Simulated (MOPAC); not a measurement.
# Molecular dynamics of C6H14FeN4

- system: C6H14FeN4 (Fe(fmdMe)2), multiplicity 5
- method: PM7-HH, unrestricted, dispersion built in, COSMO solvent hexane (MOPAC 23.2.5)

The atoms were displaced at random from an optimised geometry.

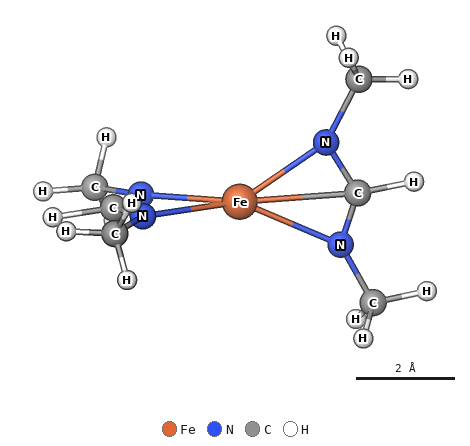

**Figure 1.** The structure as given in the input (ball-and-stick view, seen at a tilt). Sticks mark near contacts. Bond lengths as drawn: C–Fe 2.43 Å, C–H 0.91 to 1.27 Å, C–N 1.15 to 1.52 Å and Fe–N 2.16 to 2.32 Å.

Input (mol.mop):
```
PM7-HH EPS=1.88 DRC=100 CYCLES=31 T-PRIORITY=0.5 UHF QUINTET THREADS=1 AUX(PRECISION=6)
C6H14FeN4 md

Fe     0.096661 +1     0.036893 +1    -0.009473 +1
N      0.979483 +1    -0.062256 +1     1.961328 +1
C      0.864404 +1    -0.160197 +1     3.453791 +1
C      2.095606 +1    -0.016591 +1     1.366079 +1
N      2.364648 +1     0.065214 +1     0.248288 +1
C      3.579559 +1     0.102453 +1    -0.470363 +1
H      0.159416 +1     0.756528 +1     3.866767 +1
H      1.778335 +1     0.036942 +1     3.932972 +1
H      0.321228 +1    -0.857914 +1     3.844192 +1
H      2.951624 +1    -0.170049 +1     2.174194 +1
H      3.598132 +1    -0.955469 +1    -1.054538 +1
H      4.414431 +1     0.109942 +1     0.287843 +1
H      3.578833 +1     0.800396 +1    -1.047906 +1
N     -1.540059 +1     1.141656 +1    -1.064819 +1
C     -2.234998 +1     2.278591 +1    -1.581285 +1
C     -2.084876 +1     0.070667 +1    -1.420081 +1
N     -1.662140 +1    -0.997211 +1    -1.105107 +1
C     -2.224789 +1    -2.353484 +1    -1.499372 +1
H     -2.435180 +1     2.985259 +1    -0.667835 +1
H     -3.133847 +1     2.153612 +1    -2.165564 +1
H     -1.398257 +1     3.026768 +1    -2.100837 +1
H     -3.081977 +1    -0.027114 +1    -2.198189 +1
H     -1.619013 +1    -2.981986 +1    -2.114078 +1
H     -3.095422 +1    -2.251875 +1    -1.970311 +1
H     -2.364153 +1    -2.974114 +1    -0.674624 +1
```

Run on 1 thread of Arm Neoverse N1, 16 GiB of memory available, shared host.

Command:
```bash
mopac mol.mop
```

Output:
```
MOPAC v23.2.5
PM7-HH CALCULATION RESULTS

 *  PM7        - The PM7 Hamiltonian to be used
 *  QUINTET    - SPIN STATE DEFINED AS A QUINTET
 *  UHF        - UNRESTRICTED HARTREE-FOCK CALCULATION
 *  EPS=1.88   - USE COSMO IMPLICIT SOLVATION MODEL
 *  DRC=       - HALF-LIFE FOR KINETIC ENERGY LOSS =   100.00 *10**(-15) SECONDS
 *  THREADS=1  - MULTI-THREADING NOT USED
 *  CYCLES=    - DO A MAXIMUM OF 31 STEPS
 *  AUX        - OUTPUT AUXILIARY INFORMATION
 *  T-PRIOR    - TIME TAKES PRIORITY IN DRC
PM7-HH EPS=1.88 DRC=100 CYCLES=31 T-PRIORITY=0.5 UHF QUINTET THREADS=1 AUX(PRECISION=6)
 C6H14FeN4 md

   ATOM   CHEMICAL          X               Y               Z
  NUMBER   SYMBOL      (ANGSTROMS)     (ANGSTROMS)     (ANGSTROMS)

     1      Fe          0.09666100  *   0.03689300  *  -0.00947300  *
     2       N          0.97948300  *  -0.06225600  *   1.96132800  *
     3       C          0.86440400  *  -0.16019700  *   3.45379100  *
     4       C          2.09560600  *  -0.01659100  *   1.36607900  *
     5       N          2.36464800  *   0.06521400  *   0.24828800  *
     6       C          3.57955900  *   0.10245300  *  -0.47036300  *
     7       H          0.15941600  *   0.75652800  *   3.86676700  *
     8       H          1.77833500  *   0.03694200  *   3.93297200  *
     9       H          0.32122800  *  -0.85791400  *   3.84419200  *
    10       H          2.95162400  *  -0.17004900  *   2.17419400  *
    11       H          3.59813200  *  -0.95546900  *  -1.05453800  *
    12       H          4.41443100  *   0.10994200  *   0.28784300  *
    13       H          3.57883300  *   0.80039600  *  -1.04790600  *
    14       N         -1.54005900  *   1.14165600  *  -1.06481900  *
    15       C         -2.23499800  *   2.27859100  *  -1.58128500  *
    16       C         -2.08487600  *   0.07066700  *  -1.42008100  *
    17       N         -1.66214000  *  -0.99721100  *  -1.10510700  *
    18       C         -2.22478900  *  -2.35348400  *  -1.49937200  *
    19       H         -2.43518000  *   2.98525900  *  -0.66783500  *
    20       H         -3.13384700  *   2.15361200  *  -2.16556400  *
    21       H         -1.39825700  *   3.02676800  *  -2.10083700  *
    22       H         -3.08197700  *  -0.02711400  *  -2.19818900  *
    23       H         -1.61901300  *  -2.98198600  *  -2.11407800  *
    24       H         -3.09542200  *  -2.25187500  *  -1.97031100  *
    25       H         -2.36415300  *  -2.97411400  *  -0.67462400  *

          CARTESIAN COORDINATES

    NO.       ATOM           X           Y           Z

     1        Fe          0.0967      0.0369     -0.0095
     2         N          0.9795     -0.0623      1.9613
     3         C          0.8644     -0.1602      3.4538
     4         C          2.0956     -0.0166      1.3661
     5         N          2.3646      0.0652      0.2483
     6         C          3.5796      0.1025     -0.4704
     7         H          0.1594      0.7565      3.8668
     8         H          1.7783      0.0369      3.9330
     9         H          0.3212     -0.8579      3.8442
    10         H          2.9516     -0.1700      2.1742
    11         H          3.5981     -0.9555     -1.0545
    12         H          4.4144      0.1099      0.2878
    13         H          3.5788      0.8004     -1.0479
    14         N         -1.5401      1.1417     -1.0648
    15         C         -2.2350      2.2786     -1.5813
    16         C         -2.0849      0.0707     -1.4201
    17         N         -1.6621     -0.9972     -1.1051
    18         C         -2.2248     -2.3535     -1.4994
    19         H         -2.4352      2.9853     -0.6678
    20         H         -3.1338      2.1536     -2.1656
    21         H         -1.3983      3.0268     -2.1008
    22         H         -3.0820     -0.0271     -2.1982
    23         H         -1.6190     -2.9820     -2.1141
    24         H         -3.0954     -2.2519     -1.9703
    25         H         -2.3642     -2.9741     -0.6746

           Empirical Formula: C6 H14 N4 Fe  =    25 atoms

      MOLECULAR POINT GROUP   :   C1

 QUINTET STATE CALCULATION

          UHF CALCULATION, NO. OF ALPHA ELECTRONS =   35
                           NO. OF BETA  ELECTRONS =   31

           DAMPING FACTOR FOR KINETIC ENERGY =  100.000000

 TIME PRIORITY, INTERVAL = 0.50 FEMTOSECONDS

 FEMTOSECONDS  POINT  POTENTIAL + KINETIC  =   TOTAL     ERROR    REF%   MOVEMENT
     0.000       1   217.93247    0.00000   217.93247   0.00000     1   %  0.0000
     0.500       5   212.18192    5.74297   217.92489   0.00163     2   %  0.0480
     1.000       5   196.02611   21.86842   217.89453   0.01928     3   %  0.1897
     1.500      15   173.81638   43.94405   217.76044   0.00815     4   %  0.4137
     2.000      20   149.32537   68.22652   217.55189   0.00257     5   %  0.7088
     2.500      25   127.12641   90.12088   217.24729  -0.01877     6   %  1.0575
     3.000      30   110.26955  106.64428   216.91382  -0.00361     7   %  1.4412
     3.500      35   100.21022  116.31087   216.52109  -0.00452     8   %  1.8411
     4.000      40    96.90460  119.21921   216.12381   0.00926     9   %  2.2393
     4.500      45    99.12988  116.56064   215.69052  -0.01495    10   %  2.6202
     5.000      50   105.07251  110.23700   215.30951  -0.00425    11   %  2.9708
     5.500      55   112.60030  102.34583   214.94613  -0.00170    12   %  3.2813
     6.000      60   119.82091   94.77994   214.60085  -0.00820    13   %  3.5457
     6.500      65   125.35359   88.95644   214.31003   0.01689    14   %  3.7622
     7.000      70   128.56383   85.42713   213.99096  -0.00179    15   %  3.9325
     7.500      75   129.59617   84.10495   213.70112   0.00127    16   %  4.0621
     8.000      80   129.40746   84.04002   213.44748   0.03890    17   %  4.1589
     8.500      85   129.21736   83.91475   213.13211   0.01479    18   %  4.2321
     9.000      90   130.38409   82.43680   212.82089  -0.00803    19   %  4.2907
     9.500      95   134.08769   78.46021   212.54791  -0.00265    20   %  4.3419
    10.000     100   140.90460   71.38241   212.28701  -0.00537    21   %  4.3913
    10.500     105   150.59839   61.44753   212.04592  -0.01894    22   %  4.4429
    11.000     110   161.91214   49.96262   211.87476  -0.00071    23   %  4.4977
    11.500     115   172.78684   38.94651   211.73335   0.00771    24   %  4.5501
    12.000     119   180.59693   31.01947   211.61640   0.00801    25   %  4.5898
    12.500     124   183.09854   28.40262   211.50117  -0.00699    26   %  4.6065
    13.000     127   179.07787   32.32925   211.40712   0.00454    27   %  4.5933
    13.500     131   168.85257   42.39577   211.24834  -0.02138    28   %  4.5513
    14.000     135   154.22937   56.86884   211.09821   0.00491    29   %  4.4902
    14.500     140   137.88824   72.98007   210.86831   0.00562    30   %  4.4221
    15.000     145   122.64250   87.94602   210.58852   0.01067    31   %  4.3553

 *                    *
 * JOB ENDED NORMALLY *
 *                    *

 TOTAL JOB TIME:             3.59 SECONDS

 == MOPAC DONE ==
```

Trajectory as extended XYZ (Å, eV, eV/Å), 8 of the 31 frames kept, from step=0 to step=30:
```
25
Properties=species:S:1:pos:R:3 step=0 time_fs=0.0 energy=9.45045
Fe    0.0967    0.0369   -0.0095
N     0.9795   -0.0623    1.9613
C     0.8644   -0.1602    3.4538
C     2.0956   -0.0166    1.3661
N     2.3646    0.0652    0.2483
C     3.5796    0.1025   -0.4704
H     0.1594    0.7565    3.8668
H     1.7783    0.0369    3.9330
H     0.3212   -0.8579    3.8442
H     2.9516   -0.1700    2.1742
H     3.5981   -0.9555   -1.0545
H     4.4144    0.1099    0.2878
H     3.5788    0.8004   -1.0479
N    -1.5401    1.1417   -1.0648
C    -2.2350    2.2786   -1.5813
C    -2.0849    0.0707   -1.4201
N    -1.6621   -0.9972   -1.1051
C    -2.2248   -2.3535   -1.4994
H    -2.4352    2.9853   -0.6678
H    -3.1338    2.1536   -2.1656
H    -1.3983    3.0268   -2.1008
H    -3.0820   -0.0271   -2.1982
H    -1.6190   -2.9820   -2.1141
H    -3.0954   -2.2519   -1.9703
H    -2.3642   -2.9741   -0.6746
25
Properties=species:S:1:pos:R:3 step=4 time_fs=2.0 energy=6.47536
Fe    0.0960    0.0370   -0.0095
N     0.9658   -0.0626    1.9645
C     0.8627   -0.1512    3.4503
C     2.1085   -0.0200    1.3969
N     2.3615    0.0674    0.2231
C     3.5818    0.0922   -0.4661
H     0.1799    0.7454    3.8393
H     1.8156    0.0341    3.9458
H     0.2870   -0.9423    3.8540
H     2.9607   -0.1646    2.1661
H     3.6052   -0.9298   -1.0435
H     4.4283    0.1098    0.2815
H     3.5881    0.8981   -1.1324
N    -1.5342    1.1492   -1.0614
C    -2.2302    2.2880   -1.5790
C    -2.1048    0.0747   -1.4351
N    -1.6516   -1.0177   -1.0980
C    -2.2213   -2.3496   -1.4977
H    -2.4442    2.9698   -0.6784
H    -3.1373    2.1477   -2.1739
H    -1.4303    2.9902   -2.0964
H    -3.0485   -0.0038   -2.1680
H    -1.5789   -2.9800   -2.1396
H    -3.1634   -2.2358   -2.0060
H    -2.3683   -2.9877   -0.6190
25
Properties=species:S:1:pos:R:3 step=9 time_fs=4.5 energy=4.29868
Fe    0.0940    0.0373   -0.0098
N     0.9245   -0.0641    1.9732
C     0.8556   -0.1284    3.4428
C     2.1525   -0.0298    1.4797
N     2.3442    0.0740    0.1571
C     3.5910    0.0699   -0.4602
H     0.2352    0.7156    3.7611
H     1.8899    0.0106    3.9665
H     0.2404   -1.1263    3.8464
H     2.9985   -0.1475    2.1475
H     3.6330   -0.8622   -1.0249
H     4.4622    0.1159    0.2519
H     3.6134    1.0802   -1.2898
N    -1.5168    1.1684   -1.0511
C    -2.2167    2.3168   -1.5716
C    -2.1605    0.0807   -1.4775
N    -1.6205   -1.0743   -1.0772
C    -2.2142   -2.3408   -1.4932
H    -2.4812    2.9343   -0.6948
H    -3.1409    2.1296   -2.1944
H    -1.5048    2.9012   -2.1049
H    -2.9778    0.0671   -2.0980
H    -1.4905   -2.9473   -2.1876
H    -3.2881   -2.2015   -2.0693
H    -2.3760   -2.9952   -0.5066
25
Properties=species:S:1:pos:R:3 step=13 time_fs=6.5 energy=5.43585
Fe    0.0917    0.0376   -0.0102
N     0.8864   -0.0661    1.9794
C     0.8466   -0.1134    3.4386
C     2.1989   -0.0391    1.5491
N     2.3160    0.0808    0.1053
C     3.6040    0.0590   -0.4626
H     0.2655    0.7103    3.7035
H     1.9077   -0.0323    3.9600
H     0.2648   -1.2095    3.7932
H     3.0595   -0.1297    2.1449
H     3.6741   -0.8243   -1.0406
H     4.4857    0.1329    0.2128
H     3.6358    1.1291   -1.3332
N    -1.5004    1.1806   -1.0414
C    -2.2054    2.3459   -1.5624
C    -2.2045    0.0781   -1.5118
N    -1.5907   -1.1219   -1.0578
C    -2.2113   -2.3364   -1.4893
H    -2.5339    2.9199   -0.6861
H    -3.1324    2.1127   -2.2049
H    -1.5306    2.8594   -2.1599
H    -2.9873    0.1342   -2.0844
H    -1.4482   -2.8821   -2.1967
H    -3.3058   -2.1841   -2.0744
H    -2.3775   -2.9611   -0.4705
25
Properties=species:S:1:pos:R:3 step=17 time_fs=8.5 energy=5.60339
Fe    0.0889    0.0379   -0.0110
N     0.8577   -0.0688    1.9814
C     0.8363   -0.1080    3.4361
C     2.2404   -0.0477    1.6031
N     2.2785    0.0874    0.0693
C     3.6188    0.0590   -0.4730
H     0.2541    0.7490    3.6840
H     1.8701   -0.0895    3.9288
H     0.3475   -1.1905    3.7054
H     3.1440   -0.1112    2.1616
H     3.7291   -0.8262   -1.0966
H     4.4983    0.1611    0.1752
H     3.6559    1.0601   -1.2771
N    -1.4873    1.1833   -1.0340
C    -2.1960    2.3750   -1.5507
C    -2.2309    0.0674   -1.5339
N    -1.5635   -1.1562   -1.0407
C    -2.2117   -2.3363   -1.4855
H    -2.5946    2.9275   -0.6616
H    -3.1085    2.1019   -2.2005
H    -1.5080    2.8696   -2.2574
H    -3.0874    0.1897   -2.1328
H    -1.4477   -2.8014   -2.1758
H    -3.2284   -2.1816   -2.0281
H    -2.3756   -2.9018   -0.5025
25
Properties=species:S:1:pos:R:3 step=21 time_fs=10.5 energy=6.53056
Fe    0.0858    0.0384   -0.0120
N     0.8468   -0.0718    1.9779
C     0.8236   -0.1101    3.4334
C     2.2679   -0.0546    1.6358
N     2.2386    0.0925    0.0531
C     3.6309    0.0670   -0.4908
H     0.2114    0.8127    3.7058
H     1.8063   -0.1437    3.8913
H     0.4474   -1.1033    3.6145
H     3.2235   -0.0922    2.1860
H     3.7860   -0.8511   -1.1664
H     4.5003    0.1923    0.1585
H     3.6723    0.9147   -1.1570
N    -1.4813    1.1749   -1.0315
C    -2.1863    2.4026   -1.5382
C    -2.2375    0.0511   -1.5418
N    -1.5417   -1.1692   -1.0278
C    -2.2127   -2.3393   -1.4810
H    -2.6384    2.9494   -0.6459
H    -3.0715    2.1042   -2.1806
H    -1.4739    2.9070   -2.3433
H    -3.2053    0.2159   -2.1924
H    -1.4656   -2.7441   -2.1538
H    -3.1164   -2.1864   -1.9644
H    -2.3782   -2.8596   -0.5612
25
Properties=species:S:1:pos:R:3 step=26 time_fs=13.0 energy=7.76555
Fe    0.0815    0.0390   -0.0140
N     0.8638   -0.0739    1.9651
C     0.8013   -0.1092    3.4261
C     2.2779   -0.0600    1.6446
N     2.1929    0.0946    0.0616
C     3.6372    0.0723   -0.5161
H     0.1645    0.8513    3.7609
H     1.7712   -0.1764    3.8799
H     0.4935   -1.0537    3.5582
H     3.2618   -0.0685    2.1991
H     3.8372   -0.8715   -1.2140
H     4.4906    0.2132    0.1915
H     3.6898    0.8140   -1.0717
N    -1.4867    1.1507   -1.0377
C    -2.1693    2.4338   -1.5243
C    -2.2235    0.0275   -1.5352
N    -1.5237   -1.1521   -1.0183
C    -2.2061   -2.3435   -1.4724
H    -2.6382    2.9849   -0.6612
H    -3.0251    2.1263   -2.1482
H    -1.4683    2.9477   -2.3530
H    -3.2508    0.1879   -2.1990
H    -1.4626   -2.7526   -2.1708
H    -3.0852   -2.1763   -1.9478
H    -2.3971   -2.8978   -0.5778
25
Properties=species:S:1:pos:R:3 step=30 time_fs=15.0 energy=5.31828
Fe    0.0782    0.0396   -0.0159
N     0.8972   -0.0735    1.9517
C     0.7808   -0.1002    3.4172
C     2.2678   -0.0609    1.6284
N     2.1673    0.0925    0.0863
C     3.6340    0.0645   -0.5296
H     0.1585    0.8158    3.7966
H     1.7941   -0.1632    3.9068
H     0.4331   -1.1215    3.5758
H     3.2284   -0.0537    2.1857
H     3.8486   -0.8622   -1.1980
H     4.4656    0.2038    0.2474
H     3.7004    0.9004   -1.1361
N    -1.4993    1.1265   -1.0484
C    -2.1522    2.4518   -1.5160
C    -2.2010    0.0105   -1.5205
N    -1.5181   -1.1201   -1.0164
C    -2.1931   -2.3462   -1.4634
H    -2.5940    3.0157   -0.6854
H    -3.0113    2.1499   -2.1348
H    -1.4901    2.9642   -2.2789
H    -3.1815    0.1244   -2.1391
H    -1.4458   -2.8085   -2.2047
H    -3.1607   -2.1524   -1.9921
H    -2.4147   -2.9829   -0.5473
```

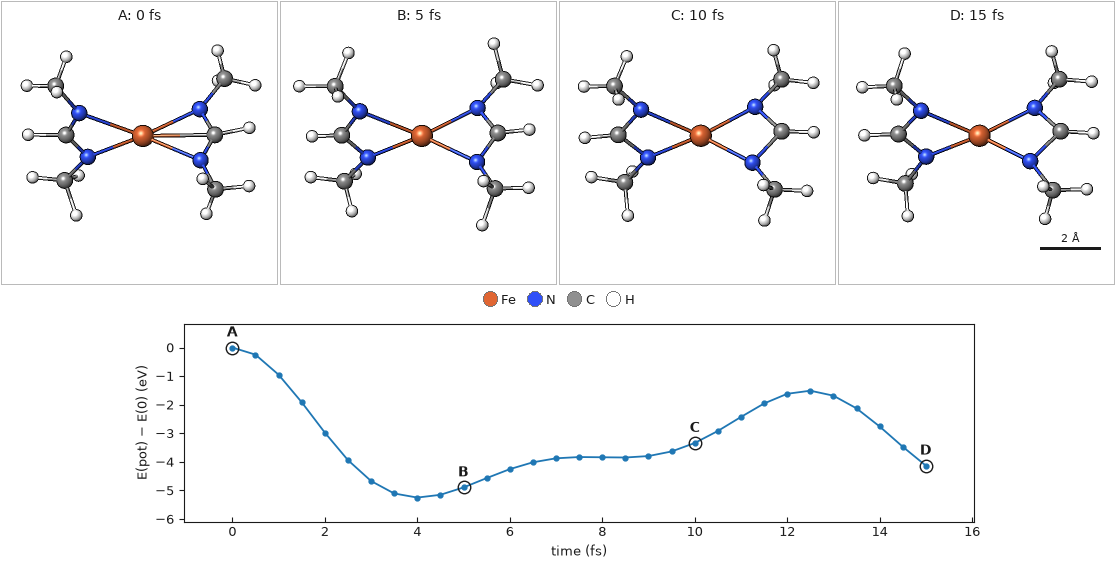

**Figure 2.** Frames of the molecular dynamics (ball-and-stick, seen on its broad side) above the curves, on which the letters mark them. The trajectory kept here has 31 frames over 15 fs. The potential energy ends 4.132 eV below its first value. After an unweighted best fit of the last frame on the first, the root-mean-square displacement is 0.19 Å, and C4 has moved furthest (0.34 Å).

Key numbers:

```csv
quantity,value
outcome,finished
trajectory,"31 frames kept, 15 fs"
basis functions (step not recorded),63
wall time,3.9 s
peak memory,0.078 GiB
```

MOPAC's energies along a path are heats of formation. So short a trajectory is not equilibrated.
